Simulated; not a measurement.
Single-point calculation, with input and output: SnSe

The run: single-point calculation of SnSe (Pnma, 8 atoms in the cell). Method and program: DFT PBEsol, scalar-relativistic, plane waves, PAW, no spin polarisation.

The structure was built on a prototype by a generator; it need not be a known phase.

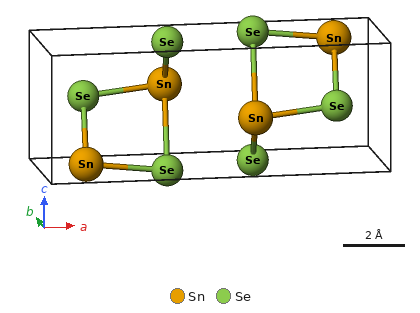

The structure (ball-and-stick view of the cell of the calculation, seen slightly off an axis).

## Input
```yaml
crystal:
  lattice:
    - [11.4353140423, 0.0, 0.0]
    - [0.0, 4.1544993799, 0.0]
    - [0.0, 0.0, 4.3561237752]
  atoms:
    - { symbol: Sn, position: [0.1182569515, 0.25, 0.0937464411] }
    - { symbol: Sn, position: [0.3817430485, 0.75, 0.5937464411] }
    - { symbol: Sn, position: [0.6182569515, 0.25, 0.4062535589] }
    - { symbol: Sn, position: [0.8817430485, 0.75, 0.9062535589] }
    - { symbol: Se, position: [0.8574981419, 0.25, 0.4768905585] }
    - { symbol: Se, position: [0.6425018581, 0.75, 0.9768905585] }
    - { symbol: Se, position: [0.3574981419, 0.25, 0.0231094415] }
    - { symbol: Se, position: [0.1425018581, 0.75, 0.5231094415] }
basis:
  ecutwfc: 420
kpoints:
  mp_grid: { grid: [4, 8, 8] }
  band_path:
    path:
      - [0.0, 0.0, 0.0]
      - [0.5, 0.0, 0.0]
      - [0.5, 0.5, 0.0]
      - [0.0, 0.5, 0.0]
      - [0.0, 0.0, 0.5]
      - [0.5, 0.0, 0.5]
      - [0.5, 0.5, 0.5]
      - [0.0, 0.5, 0.5]
      - [0.0, 0.0, 0.348958]
      - [-0.036458, 0.322917, 0.0]
    npoints: 1
hamiltonian:
  xc: pbesol
scf:
  occupations: { method: gaussian, width: 0.02 }
  n_extra_bands: 7
output:
  forces: true
  stress: true
  eigenvalues: true
  write_density: true
  write_potential: true
  elf: true
  volumetric_format: npy
```

Run on 4 threads of Intel Xeon @ 2.50GHz (Skylake/Cascade Lake), 64 GiB of memory available, shared host.

Run as:
```bash
dft run input.yaml --threads 4 --pin off --max-ram 10240MiB --backend cpu --events-out ev --progress --plain --runs-dir out
```

## What the program printed
```
scf.n_extra_bands = 7 over 60 filled bands (N_el = 120.0): the run solves 67 bands
Engine: dft, x86_64-unknown-linux-gnu
Pseudopotentials: kind: paw
Pseudopotential: Sn, paw, valence charge 14, recommended cutoff 420 eV (normal), Sn.paw
Pseudopotential: Se, paw, valence charge 16, recommended cutoff 420 eV (normal), Se.paw
Functional definition: PBEsol
  exchange = pbesol_x
  correlation = pbesol_c
Crystal: 8 atoms, lattice volume = 206.951 Å³
Basis set: ecut = 420 eV, 4017 PW (Γ), exchange–correlation on 160×60×60 points (8 copies of the dense FFT grid, shifted against one another)
Bands: 67, of which v1, the nominal top of the filled ones, is band 60 counted from 1 (59 counted from 0)
Symmetry: 8 space group operations
Space group: Pnma (ITA 62), of the structure as read, at distance tolerance 5.9e-5 Å
k-points: 75 of 256
Non-local potential: Sn, projectors of the file, l = 0: 2, l = 1: 2, l = 2: 2, l = 3: 2
Non-local potential: Se, projectors of the file, l = 0: 2, l = 1: 2, l = 2: 3, l = 3: 1
PAW form: soft (Blöchl's): semilocal exchange-correlation on the pseudo side does not see the compensation charge
PAW frozen core: Sn, regenerated for the run's functional, and the local potential with it (the file was generated under x = pbe(κ = 0.804, μ = 0.2195149727645171), c = pbe(β = 0.06672455060314922))
PAW frozen core: Se, regenerated for the run's functional, and the local potential with it (the file was generated under x = pbe(κ = 0.804, μ = 0.2195149727645171), c = pbe(β = 0.06672455060314922))
PAW one-centre angular grid: Sn, 590 points (default); XC on 64 Gauss nodes
PAW one-centre angular grid: Se, 590 points (default); XC on 64 Gauss nodes
Initial density: superposition of atomic densities (neutral atoms: chi_scale 0, normalization atom), corrected by the library's trained network
Initial wavefunctions: pseudopotential atomic-orbital guess
Functional: x = pbesol(κ = 0.804, μ = 0.12345679012345678), c = pbesol(β = 0.046)
SCF iter   1: F=—  HF=-45499.470050 eV  |F-HF|=—  |Δ(HF+E_count)|=         —  Δρ=3.11e-3  dr2=3.04e-2  ethr=1.77e-3  ⟨swp⟩=6.5  Hψ=19165  notcnv=0
preconditioner: auto → Resta (q_TF=auto, 2.491 Å⁻¹)  ε∞=3.1  [insulator: Δε(μ)=0.453 eV  Ē_g=15.820 eV  σ=0.020 eV  W_gap=1.00  n_scr=56 (ndim 8)  ℏωp=23.1 eV  f_vac=0.001  D(μ)=0.00/eV (n_scr^D=0)  ε∞_Penn≈3.1]
SCF iter   2: F=—  HF=-45499.456326 eV  |F-HF|=—  |Δ(HF+E_count)|=   1.37e-2  Δρ=1.31e-3  dr2=3.69e-3  ethr=2.53e-5  ⟨swp⟩=2.5  Hψ=7863  notcnv=0  defer=169
SCF iter   3: F=—  HF=-45499.455513 eV  |F-HF|=—  |Δ(HF+E_count)|=   8.13e-4  Δρ=4.48e-4  dr2=4.16e-4  ethr=3.07e-6  ⟨swp⟩=2.0  Hψ=8212  notcnv=0  defer=169
SCF iter   4: F=—  HF=-45499.455517 eV  |F-HF|=—  |Δ(HF+E_count)|=   4.13e-6  Δρ=1.82e-4  dr2=5.77e-5  ethr=3.47e-7  ⟨swp⟩=2.2  Hψ=6656  notcnv=0  defer=169
SCF iter   5: F=—  HF=-45499.455540 eV  |F-HF|=—  |Δ(HF+E_count)|=   2.24e-5  Δρ=2.70e-5  dr2=1.67e-6  ethr=4.81e-8  ⟨swp⟩=2.0  Hψ=9251  notcnv=0  defer=169
SCF iter   6: F=—  HF=-45499.455539 eV  |F-HF|=—  |Δ(HF+E_count)|=   9.71e-7  Δρ=1.11e-5  dr2=2.40e-7  ethr=1.39e-9  ⟨swp⟩=2.0  Hψ=9356  notcnv=0  defer=169
SCF iter   7: F=-45499.455539 eV  HF=-45499.455539 eV  |F-HF|=1.06e-8  |Δ(HF+E_count)|=   1.59e-7  Δρ=3.42e-6  dr2=2.15e-8  ethr=8.33e-11  ⟨swp⟩=13.0  Hψ=34808  notcnv=0
SCF 1 converged in 7 iterations: F = -45499.455539 eV  dr2 = 2.15e-8
  greatest PAW one-centre occupation: 1.000 electrons in one spin orbital (limit 2), on the Se atom at site 7 (counted from 0), in its partial waves of l = 2
```

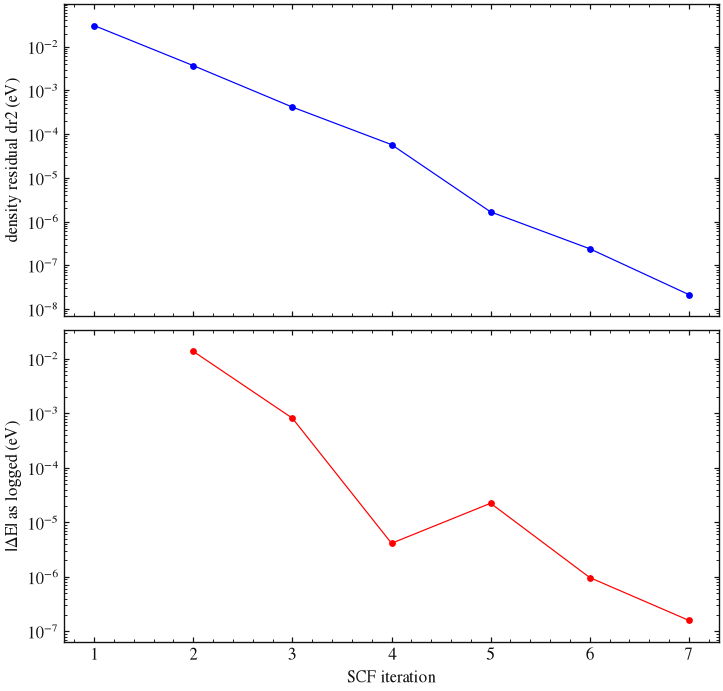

Convergence of the self-consistent field: density residual dr2 and size of the energy change against the SCF iteration. The residual falls at every step.

```
NSCF: frozen V_eff on 10 k-points
SCF converged after 7 iterations
Free energy (F): -45499.455539 eV
Harris-Foulkes:  -45499.455539 eV  (|F-HF|=1.06e-8)
Internal energy: -45499.455539 eV  (E = F + TS)
E sigma→0 (E₀):  -45499.455539 eV
Fermi energy:    9.606395 eV
--- Per-component energies (eV) ---
  E_band       = -1845.825125
  E_kinetic    = 1218.857259
  E_local      = -12995.471090  (includes V_loc(G=0)·N_el)
  E_nonlocal   = -2494.170662
  E_hartree    = 6869.316184
  E_xc         = -1933.786792
  E_vxc        = -783.348286  (∫ρ·V_xc dr)
  E_paw        = -23721.172896  (= ΣΔE_a)
  E_vpaw       = -530.316094  (= ΣTr[D̂ρ^β])
  E_aug_tail   = -0.002403  (compensation charges beyond the density's cutoff)
  E_ewald      = -12448.198300
  E_core_change = 5.173161  (= ΣΔE_core)
  E_smearing   = -0.000000  (= −TS)
  E_closure    = 0.000000  (closes the sum)
  Σ components = -45499.455539   (vs F -45499.455539, Δ=0.00e0)
--- Forces (eV/Å), atoms counted from 1 ---
  atom   1  Sn    -0.00345726     0.00000000     0.00337692
  atom   2  Sn     0.00345726     0.00000000     0.00337692
  atom   3  Sn    -0.00345726     0.00000000    -0.00337692
  atom   4  Sn     0.00345726     0.00000000    -0.00337692
  atom   5  Se    -0.00130676     0.00000000     0.00406499
  atom   6  Se     0.00130676     0.00000000     0.00406499
  atom   7  Se    -0.00130676     0.00000000    -0.00406499
  atom   8  Se     0.00130676     0.00000000    -0.00406499
  max |Σ_I F_I| component: 1.73e-18 eV/Å
--- Stress (GPa, compression-positive) ---
       -0.013303       0.000000       0.000000
        0.000000      -0.006001       0.000000
        0.000000       0.000000       0.026058
  P = ⅓ Tr σ = 0.0023 GPa (0.023 kbar)
--- Band table (eV; the first three rows and the last of 75) ---
  k-point 0: bands = ["-38.1435", "-38.1434", "-38.1434", "-38.1433", "-38.1418", "-38.1417", "-38.1416", "-38.1416", "-38.1265", "-38.1263", "-38.1263", "-38.1262", "-38.1245", "-38.1243", "-38.1243", "-38.1242", "-38.1193", "-38.1192", "-38.1191", "-38.1190", "-11.9594", "-11.9417", "-11.9416", "-11.9360", "-11.9360", "-11.9321", "-11.9314", "-11.9289", "-11.9282", "-11.9235", "-11.9214", "-11.9214", "-11.9094", "-11.9068", "-11.8920", "-11.8839", "-11.8815", "-11.8749", "-11.8675", "-11.8578", "-4.6055", "-4.2205", "-3.5562", "-2.9997", "2.1074", "3.2886", "3.6668", "4.2732", "4.4010", "5.8352", "5.8360", "5.9974", "6.3858", "6.4448", "6.9229", "7.4370", "7.6871", "8.0169", "8.5962", "8.7419", "9.8493", "12.2989", "12.3938", "12.4095", "12.6804", "12.8469", "13.6306"]
  k-point 1: bands = ["-38.1435", "-38.1434", "-38.1434", "-38.1434", "-38.1417", "-38.1417", "-38.1416", "-38.1416", "-38.1265", "-38.1263", "-38.1263", "-38.1262", "-38.1245", "-38.1243", "-38.1243", "-38.1242", "-38.1193", "-38.1192", "-38.1191", "-38.1190", "-11.9583", "-11.9419", "-11.9405", "-11.9371", "-11.9352", "-11.9342", "-11.9301", "-11.9288", "-11.9276", "-11.9245", "-11.9215", "-11.9193", "-11.9086", "-11.9069", "-11.8921", "-11.8835", "-11.8823", "-11.8754", "-11.8671", "-11.8582", "-4.5331", "-4.1547", "-3.5356", "-3.0080", "1.8349", "3.0941", "3.3436", "3.9752", "4.3151", "5.9033", "5.9466", "6.3808", "6.4867", "6.9324", "7.0055", "7.5015", "7.7387", "8.3513", "8.4491", "8.7802", "9.8548", "11.7157", "12.3386", "12.4755", "12.5443", "12.6532", "13.4633"]
  k-point 2: bands = ["-38.1435", "-38.1434", "-38.1434", "-38.1434", "-38.1417", "-38.1417", "-38.1416", "-38.1416", "-38.1264", "-38.1263", "-38.1263", "-38.1262", "-38.1245", "-38.1244", "-38.1243", "-38.1242", "-38.1193", "-38.1192", "-38.1191", "-38.1190", "-11.9553", "-11.9426", "-11.9396", "-11.9381", "-11.9376", "-11.9336", "-11.9302", "-11.9286", "-11.9268", "-11.9236", "-11.9220", "-11.9142", "-11.9087", "-11.9056", "-11.8920", "-11.8840", "-11.8824", "-11.8766", "-11.8659", "-11.8592", "-4.3291", "-3.9688", "-3.5062", "-3.0537", "1.3301", "2.4553", "2.6993", "3.4902", "4.4551", "6.1933", "6.2635", "6.7731", "6.9946", "7.2098", "7.3446", "7.8424", "8.1335", "8.2432", "8.7073", "9.0016", "10.1504", "10.6956", "11.4083", "11.5423", "12.3059", "12.4307", "12.7677"]
  k-point 74: bands = ["-38.1435", "-38.1435", "-38.1435", "-38.1435", "-38.1415", "-38.1415", "-38.1415", "-38.1415", "-38.1263", "-38.1263", "-38.1263", "-38.1263", "-38.1244", "-38.1244", "-38.1244", "-38.1244", "-38.1191", "-38.1191", "-38.1191", "-38.1191", "-11.9601", "-11.9601", "-11.9601", "-11.9601", "-11.9279", "-11.9279", "-11.9279", "-11.9279", "-11.9154", "-11.9154", "-11.9154", "-11.9154", "-11.8915", "-11.8915", "-11.8915", "-11.8915", "-11.8710", "-11.8710", "-11.8710", "-11.8710", "-3.1873", "-3.1873", "-3.1873", "-3.1873", "2.5706", "2.5706", "2.5706", "2.5706", "4.4942", "4.4942", "4.4942", "4.4942", "5.3812", "5.3812", "5.3812", "5.3812", "7.7098", "7.7098", "7.7098", "7.7098", "11.7086", "11.7086", "11.7086", "11.7086", "14.2656", "14.2656", "14.2656"]
```

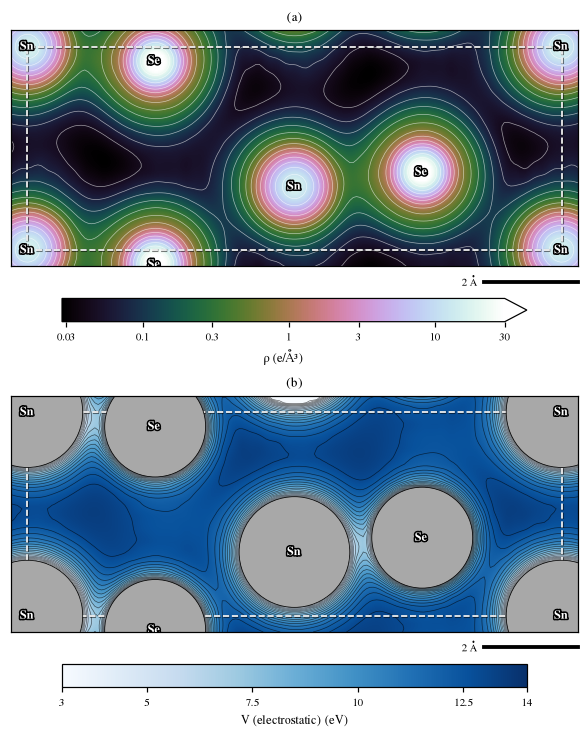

(a) valence pseudo-density; (b) electrostatic potential energy of an electron on the (010) plane of the conventional cell. Grey discs, where drawn, cover atomic cores. Atoms in the plane: Sn and Se. Sn–Se (2.75 Å): the density is about 0.36 e/Å³ at the midpoint. Away from the nuclei the density in this plane falls to 0.03 e/Å³ at its lowest. Outside the cores the potential energy rises away from the atoms and is highest about 2.3 Å from the nearest atoms; outside the discs it spans about 10 eV, and its zero is arbitrary. The fields are those of the smooth PAW valence density.

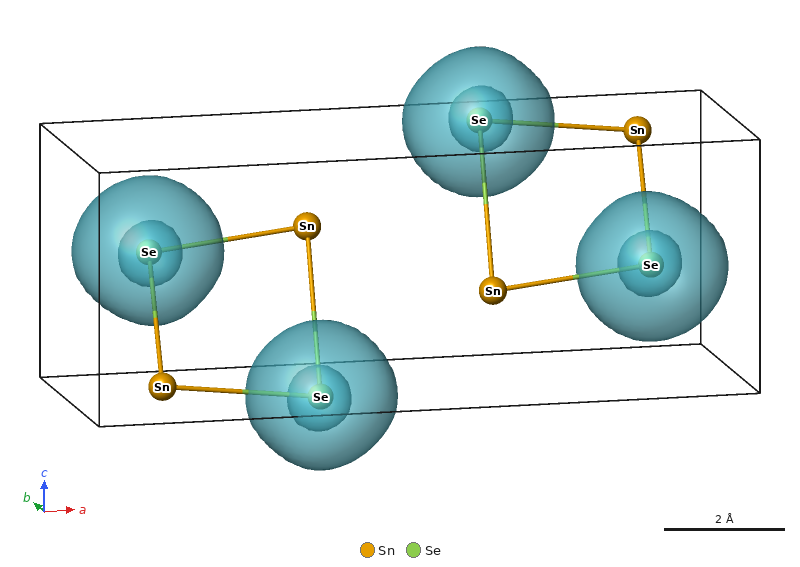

Isosurface of the electron localisation function at 0.65 (cyan), seen slightly off an axis. Core shells and regions of very low density are left out. Sticks mark near contacts. The outline is the cell set on symmetry axes. Profiles from the grid: Sn–Se (2.75 Å): the ELF is about 0.55 at the midpoint. Sn–Se (2.81 Å): the ELF peaks at about 0.80 in the valence shell of Se, 0.8 Å from its nucleus, and drops to about 0.30 between the two atoms.

## Results in brief

| quantity | value |
| --- | --- |
| outcome | converged |
| space group (tolerance 0.01 Å) | Pnma (62) |
| electrons treated | 120 |
| free energy | −45499.4555 eV |
| Fermi energy | 9.606 eV |
| gap on the k-point mesh | 0.49 eV |
| gap on the band path | 0.36 eV |
| pressure | 0.00 GPa |
| largest force (length of the vector) | 0.005 eV/Å |
| wall time | 23 s (CPU time 89 s) |
| peak memory | 1.1 GiB |
